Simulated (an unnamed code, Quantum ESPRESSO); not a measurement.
**Al (Fm-3m): electron–phonon coupling with Quantum ESPRESSO**

What λ does ph.x give for Al (Fm-3m), and how does it hang on the broadening?

Program: the unnamed code and Quantum ESPRESSO 7.5. Level of theory: DFT PBE, scalar-relativistic, plane waves, PAW; PAW set soft_1, in the first sound run; inputs show where later runs differ. Results are calculated unless marked as measured.

## (1) Starting point

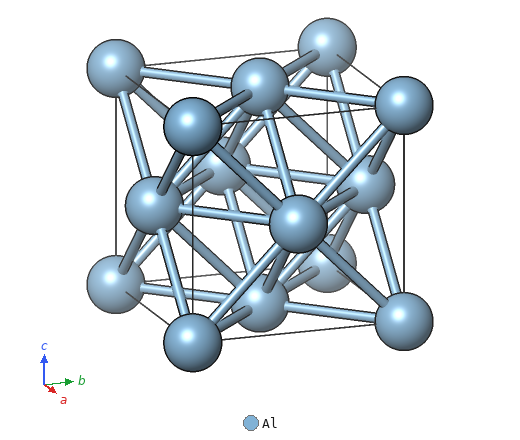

The starting structure, seen slightly off an axis (aluminium light blue). This picture shows the conventional cell, with its axes. Some periodic images of atoms are drawn too.

## (2) Relaxation

Lattice constant and positions set the bands and the force constants, so the cell is relaxed first.

Contents of input.yaml:

```yaml
crystal:
  lattice:
    - [0.0, 2.024805, 2.024805]
    - [2.024805, 0.0, 2.024805]
    - [2.024805, 2.024805, 0.0]
  atoms:
    - { symbol: Al, position: [0.0, 0.0, 0.0] }
kpoints:
  mp_grid: { grid: [12, 12, 12] }
hamiltonian:
  xc: pbe
  pseudopotentials: { kind: paw, paw: { folder: soft_1 } }
scf:
  occupations: { method: gaussian, width: 0.1 }
output:
  forces: true
  stress: true
  eigenvalues: true
relax:
  adjacent_minimum: "off"
  f_tol: 0.005
  max_steps: 80
  cell: { stress_tol: 0.05 }
```

On the command line:

```bash
$ dft run input.yaml --threads 4 --pin off --max-ram 12288MiB --backend cpu --events-out ev --progress --plain --runs-dir out
```

Numbers of over 12 decimals in the logs are rounded to 6 here.

What it wrote:

```text
[the first part of the log is left out]
  E_local      = 10.467189  (includes V_loc(G=0)·N_el)
  E_nonlocal   = 10.008331
  E_hartree    = 0.100924
  E_xc         = -37.669358
  E_vxc        = -29.145304  (∫ρ·V_xc dr)
  E_paw        = -469.405222  (= ΣΔE_a)
  E_vpaw       = -3.495084  (= ΣTr[D̂ρ^β])
  E_aug_tail   = -0.000002  (compensation charges beyond the density's cutoff)
  E_ewald      = -73.468593
  E_smearing   = -0.001614  (= −TS)
  E_closure    = -0.000000  (closes the sum)
  Σ components = -537.511750   (vs F -537.511750, Δ=0.00e0)
--- Forces (eV/Å), atoms counted from 1 ---
  atom   1  Al    -0.00000000     0.00000000     0.00000000
  max |Σ_I F_I| component: 4.37e-33 eV/Å
--- Stress (GPa, compression-positive) ---
       -0.001876       0.000000       0.000000
        0.000000      -0.001876       0.000000
        0.000000       0.000000      -0.001876
  P = ⅓ Tr σ = -0.0019 GPa (-0.019 kbar)
--- Band table (eV; the first three rows and the last of 72) ---
  k-point 0: bands = ["-3.1958", "20.4271", "20.4271", "20.4271", "22.0079", "22.0079"]
  k-point 1: bands = ["-3.0075", "17.8701", "19.8897", "19.8897", "22.6542", "22.8294"]
  k-point 2: bands = ["-2.4441", "14.5320", "19.2086", "19.2086", "22.4705", "23.8530"]
  k-point 71: bands = ["7.0730", "7.0730", "8.0826", "9.0155", "23.6491", "23.6491"]
--- Relaxed structure (3 steps of the walk, 3 accepted, 1 SCFs on fresh bases) ---
  F+E_penalty+E_count = -537.51175033 eV   max|allowed force component| = 0.000e0 eV/Å   (the final SCF, on the basis selected at the relaxed cell)
  cell:  # Å, volume = 16.5313 Å³
    - [0, 2.021896, 2.021896]
    - [2.021896, 0, 2.021896]
    - [2.021896, 2.021896, 0]
  atoms:
    - { symbol: Al, position: [0.0, 0.0, 0.0] }
```

Wall time 0.85 s (4 threads of Intel Xeon Platinum 8375C at 2.90GHz (Ice Lake), shared host); peak memory 0.32 GiB.

Step by step:

| step | energy less that of the first step (eV) | largest force component (eV/Å) | pressure (GPa) | volume (Å³) |
| --- | --- | --- | --- | --- |
| 1 | 0.0000 | 0.0000 | -0.34 | 16.60 |
| 2 | -0.0001 | 0.0000 | 0.06 | 16.52 |
| 3 | -0.0001 | 0.0000 | 0.00 | 16.53 |
| 4 | -0.0001 | 0.0000 | 0.00 | 16.53 |

The log counts 1 steps on a newly chosen plane-wave basis, not all of them marked here; energy and pressure can jump at such steps.

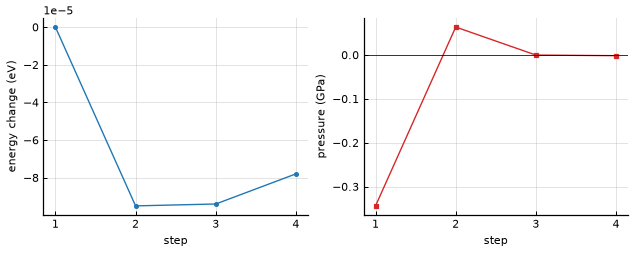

Energy and pressure along the relaxation.

| conventional cell, symmetrised | before | after | change |
| --- | --- | --- | --- |
| a (Å) | 4.050 | 4.044 | -0.1 % |
| b (Å) | 4.050 | 4.044 | -0.1 % |
| c (Å) | 4.050 | 4.044 | -0.1 % |
| volume (Å³/atom) | 16.60 | 16.53 | -0.4 % |

The relaxed structure:

```cif
data_structure
_symmetry_space_group_name_H-M 'P 1'
_symmetry_Int_Tables_number 1
_cell_length_a 2.8594
_cell_length_b 2.8594
_cell_length_c 2.8594
_cell_angle_alpha 60.000
_cell_angle_beta 60.000
_cell_angle_gamma 60.000
_cell_volume 16.53
loop_
_atom_site_label
_atom_site_type_symbol
_atom_site_fract_x
_atom_site_fract_y
_atom_site_fract_z
_atom_site_occupancy
Al1 Al 0.00000 0.00000 0.00000 1
```

Numbers from this step:

```yaml
pressure: -0.001876 GPa
volume_per_atom: 16.53 Å³/atom
metallic_on_mesh: yes
gap_on_the_k_mesh: 0 eV
```

The largest force is now zero by symmetry and the largest stress component 0.0019 GPa.

## (3) Ground state with pw.x

ph.x needs a tightly converged ground state on the same k mesh; the cell is that of the step before.

This step: DFT PBE, scalar-relativistic, plane waves, GBRV ultrasoft pseudopotentials (Quantum ESPRESSO 7.5).

Contents of pw.in:

```
&CONTROL
  calculation = 'scf'
  prefix      = 'x'
  outdir      = './tmp'
  pseudo_dir  = './pseudo'
  tprnfor     = .true.
  tstress     = .true.
/
&SYSTEM
  ibrav       = 0
  nat         = 1
  ntyp        = 1
  ecutwfc     = 45.0
  ecutrho     = 360.0
  occupations = 'smearing'
  smearing    = 'fd'
  degauss     = 0.00734986
  nbnd        = 8
/
&ELECTRONS
  conv_thr    = 1.0d-11
  mixing_beta = 0.5
/
ATOMIC_SPECIES
 Al     26.9815  Al.upf
CELL_PARAMETERS angstrom
     0.000000000    2.021896280    2.021896280
     2.021896280    0.000000000    2.021896280
     2.021896280    2.021896280    0.000000000
ATOMIC_POSITIONS crystal
 Al     0.000000000   0.000000000   0.000000000
K_POINTS automatic
 12 12 12 0 0 0
```

On the command line:

```bash
$ OMP_NUM_THREADS=1 mpirun -n 4 pw.x -nk 4 -in pw.in > pw.x.log
```

What it wrote:

```text
Program PWSCF v.7.5

     This program is part of the open-source Quantum ESPRESSO suite
     for quantum simulation of materials; please cite
         "P. Giannozzi et al., J. Phys.:Condens. Matter 21 395502 (2009);
         "P. Giannozzi et al., J. Phys.:Condens. Matter 29 465901 (2017);
         "P. Giannozzi et al., J. Chem. Phys. 152 154105 (2020);
     in publications or presentations arising from this work. More details at

     Message from routine setup:
     using ibrav=0 with symmetry is DISCOURAGED, use correct ibrav instead

     G-vector sticks info
     --------------------
     sticks:   dense  smooth     PW     G-vecs:    dense   smooth      PW
     Sum         733     361    121                12939     4573     893

     Using Slab Decomposition

     bravais-lattice index     =            0
     lattice parameter (alat)  =       5.4035  a.u.
     unit-cell volume          =     111.5586 (a.u.)^3
     number of atoms/cell      =            1
     number of atomic types    =            1
     number of electrons       =         3.00
     number of Kohn-Sham states=            8
     kinetic-energy cutoff     =      45.0000  Ry
     charge density cutoff     =     360.0000  Ry
     scf convergence threshold =      1.0E-11
     mixing beta               =       0.5000
     number of iterations used =            8  plain     mixing
     Exchange-correlation= SLA  PW   PBE  PBE
                           (   1   4   3   4   0   0   0)

     celldm(1)=   5.403470  celldm(2)=   0.000000  celldm(3)=   0.000000
     celldm(4)=   0.000000  celldm(5)=   0.000000  celldm(6)=   0.000000

     crystal axes: (cart. coord. in units of alat)
               a(1) = (   0.000000   0.707107   0.707107 )
               a(2) = (   0.707107   0.000000   0.707107 )
               a(3) = (   0.707107   0.707107   0.000000 )

     reciprocal axes: (cart. coord. in units 2 pi/alat)
               b(1) = ( -0.707107  0.707107  0.707107 )
               b(2) = (  0.707107 -0.707107  0.707107 )
               b(3) = (  0.707107  0.707107 -0.707107 )

     PseudoPot. # 1 for Al read from file:
     ./pseudo/Al.upf
     Pseudo is Ultrasoft + core correction, Zval =  3.0
     Using radial grid of  893 points,  3 beta functions with:
                l(1) =   0
                l(2) =   1
                l(3) =   2
     Q(r) pseudized with  8 coefficients,  rinner =    0.900   0.900   0.900
                                                       0.900   0.900

     atomic species   valence    mass     pseudopotential
     Al                3.00    26.98150     Al( 1.00)

     48 Sym. Ops., with inversion, found

   Cartesian axes

     site n.     atom                  positions (alat units)
         1        Al     tau(   1) = (   0.0000000   0.0000000   0.0000000  )

     number of k points=    72  Fermi-Dirac smearing, width (Ry)=  0.0073
                       cart. coord. in units 2pi/alat
        k(    1) = (   0.0000000   0.0000000   0.0000000), wk =   0.0011574
        k(    2) = (   0.0589256   0.0589256  -0.0589256), wk =   0.0092593
        k(    3) = (   0.1178511   0.1178511  -0.1178511), wk =   0.0092593
        k(    4) = (   0.1767767   0.1767767  -0.1767767), wk =   0.0092593
        k(    5) = (   0.2357023   0.2357023  -0.2357023), wk =   0.0092593
        k(    6) = (   0.2946278   0.2946278  -0.2946278), wk =   0.0092593
        k(    7) = (  -0.3535534  -0.3535534   0.3535534), wk =   0.0046296
        k(    8) = (   0.1178511   0.0000000  -0.0000000), wk =   0.0069444
        k(    9) = (   0.1767767   0.0589256  -0.0589256), wk =   0.0277778
        k(   10) = (   0.2357023   0.1178511  -0.1178511), wk =   0.0277778
        k(   11) = (   0.2946278   0.1767767  -0.1767767), wk =   0.0277778
        k(   12) = (   0.3535534   0.2357023  -0.2357023), wk =   0.0277778
        k(   13) = (  -0.2946278  -0.4124790   0.4124790), wk =   0.0277778
        k(   14) = (  -0.2357023  -0.3535534   0.3535534), wk =   0.0277778
        k(   15) = (  -0.1767767  -0.2946278   0.2946278), wk =   0.0277778
        k(   16) = (  -0.1178511  -0.2357023   0.2357023), wk =   0.0277778
[...]
k(   65) = (  -0.2357023  -0.4714045   0.7071068), wk =   0.0277778
        k(   66) = (  -0.1767767  -0.4124790   0.6481812), wk =   0.0555556
        k(   67) = (  -0.1178511  -0.3535534   0.5892557), wk =   0.0277778
        k(   68) = (  -0.1178511  -0.4714045   0.7071068), wk =   0.0277778
        k(   69) = (  -0.0589256  -0.4124790   0.6481812), wk =   0.0555556
        k(   70) = (   0.0000000  -0.3535534   0.5892557), wk =   0.0277778
        k(   71) = (  -0.7071068   0.2357023   0.0000000), wk =   0.0138889
        k(   72) = (  -0.7071068   0.3535534   0.0000000), wk =   0.0069444

     Dense  grid:    12939 G-vectors     FFT dimensions: (  36,  36,  36)

     Smooth grid:     4573 G-vectors     FFT dimensions: (  24,  24,  24)

     Initial potential from superposition of free atoms

     starting charge       2.9975, renormalised to       3.0000
     Starting wfcs are    4 randomized atomic wfcs +    4 random wfcs

     Self-consistent Calculation

     iteration #  1     ecut=    45.00 Ry     beta= 0.50
     Davidson diagonalization with overlap
     ethr =  1.00E-02,  avg # of iterations =  6.0

     Threshold (ethr) on eigenvalues was too large:
     Diagonalizing with lowered threshold

     Davidson diagonalization with overlap
     ethr =  2.05E-04,  avg # of iterations =  1.7

     total energy              =      -6.70904447 Ry
     estimated scf accuracy    <       0.00611575 Ry

     iteration #  2     ecut=    45.00 Ry     beta= 0.50
     Davidson diagonalization with overlap
     ethr =  2.04E-04,  avg # of iterations =  1.0

     total energy              =      -6.70867421 Ry
     estimated scf accuracy    <       0.00129848 Ry

     iteration #  3     ecut=    45.00 Ry     beta= 0.50
     Davidson diagonalization with overlap
     ethr =  4.33E-05,  avg # of iterations =  1.4

     total energy              =      -6.70872090 Ry
     estimated scf accuracy    <       0.00000347 Ry

     iteration #  4     ecut=    45.00 Ry     beta= 0.50
     Davidson diagonalization with overlap
     ethr =  1.16E-07,  avg # of iterations =  3.4

     total energy              =      -6.70872134 Ry
     estimated scf accuracy    <       0.00000004 Ry

     iteration #  5     ecut=    45.00 Ry     beta= 0.50
     Davidson diagonalization with overlap
     ethr =  1.27E-09,  avg # of iterations =  1.4

     total energy              =      -6.70872135 Ry
     estimated scf accuracy    <          5.8E-10 Ry

     iteration #  6     ecut=    45.00 Ry     beta= 0.50
     Davidson diagonalization with overlap
     ethr =  1.94E-11,  avg # of iterations =  1.4

     End of self-consistent calculation

          k = 0.0000 0.0000 0.0000 (   537 PWs)   bands (ev):

    -3.2682  20.4906  20.4906  20.4906  21.7666  21.7666  21.7666  24.3358

          k = 0.0589 0.0589-0.0589 (   555 PWs)   bands (ev):

    -3.0796  17.8529  19.8815  19.8815  22.4878  22.6520  22.6520  26.1184

          k = 0.1179 0.1179-0.1179 (   564 PWs)   bands (ev):

    -2.5149  14.5127  19.1708  19.1708  22.3200  23.7022  23.7022  25.0970

          k = 0.1768 0.1768-0.1768 (   570 PWs)   bands (ev):

    -1.5779  11.3237  18.7271  18.7271  22.0948  22.5243  22.5243  26.4597

          k = 0.2357 0.2357-0.2357 (   562 PWs)   bands (ev):

    -0.2751   8.3842  18.5863  18.5863  21.1558  21.1558  22.0723  25.0403

          k = 0.2946 0.2946-0.2946 (   577 PWs)   bands (ev):

     1.3839   5.7348  18.7551  18.7551  20.0547  20.0547  22.3410  23.8446

          k =-0.3536-0.3536 0.3536 (   568 PWs)   bands (ev):

     3.2729   3.5144  19.1547  19.1547  19.3418  19.3418  22.8794  22.9883

          k = 0.1179 0.0000-0.0000 (   556 PWs)   bands (ev):

    -3.0168  18.7310  18.7310  19.0759  21.2000  23.8732  23.8732  24.5678

          k = 0.1768 0.0589-0.0589 (   564 PWs)   bands (ev):

    -2.5776  15.7126  17.8557  19.1409  21.5553  22.6516  24.2751  25.2046

          k = 0.2357 0.1179-0.1179 (   568 PWs)   bands (ev):

    -1.7650  12.4947  17.2870  18.7885  20.5607  23.3961  24.2084  24.7483

          k = 0.2946 0.1768-0.1768 (   571 PWs)   bands (ev):

    -0.5845   9.4808  17.0323  18.5899  19.0258  23.3988  23.8879  25.6049

          k = 0.3536 0.2357-0.2357 (   580 PWs)   bands (ev):

     0.9553   6.7386  17.0942  17.7746  18.6854  22.2282  24.0409  25.3945

          k =-0.2946-0.4125 0.4125 (   570 PWs)   bands (ev):

     2.8376   4.3064  16.8407  17.4734  19.0992  21.3400  24.1230  24.8313

          k =-0.2357-0.3536 0.3536 (   573 PWs)   bands (ev):

     2.1749   5.0786  16.2318  18.1682  19.8359  20.7586  23.6164  25.4081

          k =-0.1768-0.2946 0.2946 (   577 PWs)   bands (ev):

     0.4029   7.6180  15.9526  19.1659  20.4984  20.8855  23.2640  26.3697

          k =-0.1179-0.2357 0.2357 (   572 PWs)   bands (ev):

    -1.0184  10.4508  16.0064  20.2795  20.7255  22.2213  23.1709  25.7832

          k =-0.0589-0.1768 0.1768 (   566 PWs)   bands (ev):

[...]
k =-0.0000-0.1179 0.1179 (   559 PWs)   bands (ev):

[...]
k = 0.2357 0.0000-0.0000 (   564 PWs)   bands (ev):

[...]
k = 0.2946 0.0589-0.0589 (   574 PWs)   bands (ev):

[...]
k = 0.3536 0.1179-0.1179 (   566 PWs)   bands (ev):

[...]
k = 0.4125 0.1768-0.1768 (   573 PWs)   bands (ev):

[...]
k =-0.2357-0.4714 0.4714 (   574 PWs)   bands (ev):

[...]
k =-0.1768-0.4125 0.4125 (   565 PWs)   bands (ev):

[...]
k =-0.1179-0.3536 0.3536 (   575 PWs)   bands (ev):

[...]
k =-0.0589-0.2946 0.2946 (   570 PWs)   bands (ev):

[...]
k = 0.0000-0.2357 0.2357 (   564 PWs)   bands (ev):

[...]
k = 0.3536 0.0000 0.0000 (   576 PWs)   bands (ev):

[...]
k = 0.4125 0.0589-0.0589 (   570 PWs)   bands (ev):

[...]
k = 0.4714 0.1179-0.1179 (   572 PWs)   bands (ev):

[...]
k =-0.1768-0.5303 0.5303 (   562 PWs)   bands (ev):

[...]
k =-0.1179-0.4714 0.4714 (   566 PWs)   bands (ev):

[...]
k =-0.0589-0.4125 0.4125 (   566 PWs)   bands (ev):

[...]
k = 0.0000-0.3536 0.3536 (   574 PWs)   bands (ev):

[...]
k = 0.4714 0.0000-0.0000 (   576 PWs)   bands (ev):

[...]
k = 0.5303 0.0589-0.0589 (   569 PWs)   bands (ev):

[...]
k =-0.1179-0.5893 0.5893 (   572 PWs)   bands (ev):

[...]
k =-0.0589-0.5303 0.5303 (   567 PWs)   bands (ev):

[...]
k = 0.5893 0.0000-0.0000 (   560 PWs)   bands (ev):

[...]
k = 0.0000-0.5893 0.5893 (   572 PWs)   bands (ev):

[...]
k =-0.7071 0.0000 0.0000 (   588 PWs)   bands (ev):

[...]
k = 0.2357 0.1179 0.0000 (   563 PWs)   bands (ev):

[...]
k = 0.2946 0.1768-0.0589 (   569 PWs)   bands (ev):

[...]
k = 0.3536 0.2357-0.1179 (   571 PWs)   bands (ev):

[...]
k = 0.3536 0.1179 0.0000 (   569 PWs)   bands (ev):

[...]
k = 0.4125 0.1768-0.0589 (   569 PWs)   bands (ev):

[...]
k = 0.0000-0.2357 0.3536 (   572 PWs)   bands (ev):

[...]
k = 0.4714 0.1179-0.0000 (   574 PWs)   bands (ev):

[...]
k = 0.0000-0.3536 0.4714 (   561 PWs)   bands (ev):

[...]
k =-0.1179-0.5893 0.7071 (   573 PWs)   bands (ev):

[...]
k =-0.0589-0.5303 0.6482 (   571 PWs)   bands (ev):

[...]
k =-0.0000-0.4714 0.5893 (   574 PWs)   bands (ev):

[...]
k =-0.7071 0.1179-0.0000 (   578 PWs)   bands (ev):

[...]
k =-0.2357-0.4714 0.7071 (   566 PWs)   bands (ev):

     1.6855   9.5994  11.0361  13.2314  20.6483  22.1528  24.1731  30.7122

          k =-0.1768-0.4125 0.6482 (   563 PWs)   bands (ev):

     3.3160   7.5185  10.6620  12.0591  21.4064  22.8189  24.4836  29.8715

          k =-0.1179-0.3536 0.5893 (   564 PWs)   bands (ev):

     5.1453   5.4158  10.8992  11.4257  21.7792  22.2952  26.6267  27.7389

          k =-0.1179-0.4714 0.7071 (   568 PWs)   bands (ev):

     3.8407   8.9026   9.6149  10.5340  19.9883  21.6584  25.9924  30.5894

          k =-0.0589-0.4125 0.6482 (   567 PWs)   bands (ev):

     5.6187   7.0396   8.7952  10.3238  21.0060  23.7629  25.1394  27.8146

          k = 0.0000-0.3536 0.5893 (   567 PWs)   bands (ev):

     5.0323   7.2737   8.7143  10.9786  21.7976  23.8318  24.9385  27.3482

          k =-0.7071 0.2357 0.0000 (   568 PWs)   bands (ev):

     5.8758   7.2445   8.6702  10.2091  19.7657  21.4763  27.8053  28.7076

          k =-0.7071 0.3536 0.0000 (   560 PWs)   bands (ev):

     7.0409   7.0409   8.0768   8.9505  23.6196  23.6196  24.0086  26.0566

     the Fermi energy is     7.7878 ev

!    total energy              =      -6.70872135 Ry
     estimated scf accuracy    <          9.6E-13 Ry
     smearing contrib. (-TS)   =      -0.00092648 Ry
     internal energy E=F+TS    =      -6.70779486 Ry

     The total energy is F=E-TS. E is the sum of the following terms:
     one-electron contribution =       2.97619735 Ry
     hartree contribution      =       0.00835066 Ry
     xc contribution           =      -4.29250092 Ry
     ewald contribution        =      -5.39984195 Ry

     convergence has been achieved in   6 iterations

     Forces acting on atoms (cartesian axes, Ry/au):

     atom    1 type  1   force =     0.00000000    0.00000000    0.00000000

     Total force =     0.000000     Total SCF correction =     0.000000

     Computing stress (Cartesian axis) and pressure

          total   stress  (Ry/bohr**3)                   (kbar)     P=       -0.38
  -0.00000258  -0.00000000   0.00000000           -0.38       -0.00        0.00
  -0.00000000  -0.00000258   0.00000000           -0.00       -0.38        0.00
   0.00000000   0.00000000  -0.00000258            0.00        0.00       -0.38

     Writing all to output data dir ./tmp/x.save/ :
     XML data file, charge density, pseudopotentials, collected wavefunctions

   JOB DONE.
```

Numbers from this step:

| Quantity | Value |
| --- | --- |
| pressure | -0.038 GPa |

With these potentials, mesh and smearing the cell is at -0.038 GPa.

[end of part 1 of 4]

[Logs are printed without paths, hosts, clocks, repeated set-up lines and the standing remarks that a program may print on its own settings, such as how far it seeks lower states.]

[Hosts, paths, dates, database ids (printed as entryN), source tags and the programs' standing remarks are cut or masked in the printed files.]
